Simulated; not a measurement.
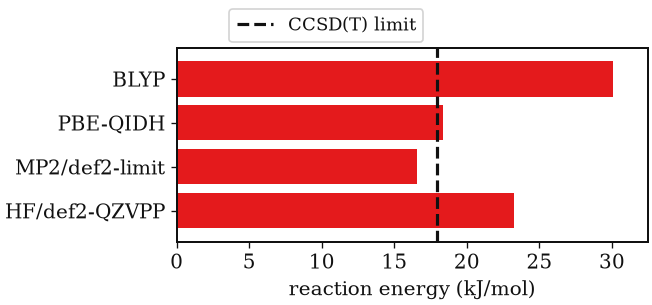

Electronic reaction energy of InH₃S₂O ([OH][In]([SH])[SH]) + NH₃ (N) → InNH₄S₂ ([NH2][In]([SH])[SH]) + H₂O (O) (SMILES in brackets) at several levels (functionals in def2-TZVPP unless a basis is named), isolated molecules at PBE0-D4 triple-zeta geometries, minima by their frequencies, no zero-point or thermal terms. The line is frozen-core CCSD(T) at the basis limit (MP2 extrapolated from triple and quadruple zeta, plus CCSD(T) less MP2 in a smaller set). PBE-QIDH holds a correlation term that converges slowly with the basis, so part of the distance to the limit is basis error. No dispersion term is added to PBE-QIDH. Core potentials past Kr.

What do zero-point energy and temperature add?

Answer. Zero-point change −3.0 kJ/mol; at 298.15 K and 1 bar the CCSD(T) limit plus thermal terms gives an enthalpy of reaction of 16.1 and a free energy of 15.1 kJ/mol (harmonic PBE0-D4 modes, ideal gas).

Give the values.

Answer.
| level | kJ/mol | less CCSD(T) limit |
| --- | --- | --- |
| BLYP | 30.1 | 12.1 |
| PBE-QIDH | 18.3 | 0.4 |
| MP2/def2-limit | 16.5 | −1.4 |
| HF/def2-QZVPP | 23.3 | 5.3 |
| CCSD(T) limit | 18.0 | 0.0 |

Known limits of this run: outer-core shells are correlated without core-valence functions, which makes the correlated values less sure; spin-orbit coupling is left out, and with In it can shift these values.
